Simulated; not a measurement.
# CO on Mg(0001): the work function

The potential energy of an electron, averaged over planes parallel to the surface, for a clean slab of Mg(0001) and one with CO on its upper face (PBEsol). Zero is each slab's Fermi level.

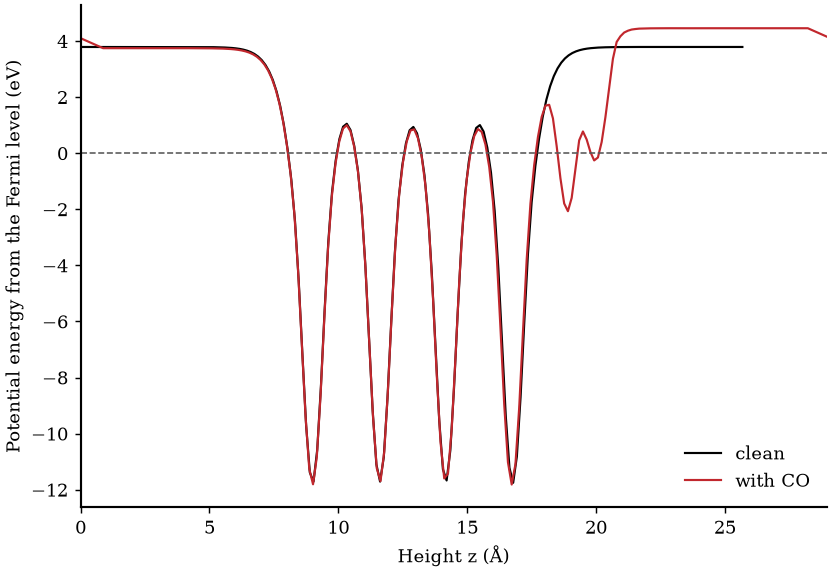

The layer holds 0.5 CO for each atom of the metal's top layer. CO raises the work function of the covered face from 3.79 to 4.46 eV; the bare lower face of the same slab stays at 3.74 eV. A rise means that the layer carries a dipole with its negative end outwards. The slopes at the cell's edges are the counter-step of the dipole correction.

Values given without a source come from calculations.

Measured cost of the runs behind these results (PBEsol, cutoff 420 eV), all on 4 threads of Intel Xeon Platinum 8259CL at 2.50GHz (Skylake/Cascade Lake), shared host:

| run | formula | atoms | k-mesh | wall time |
| --- | --- | --- | --- | --- |
| relaxation of atoms | Mg | 4 | 11×11×1 | 5.1 s |
| relaxation of atoms and DOS | Mg8CO | 20 | 6×6×1 | 4.1 min |
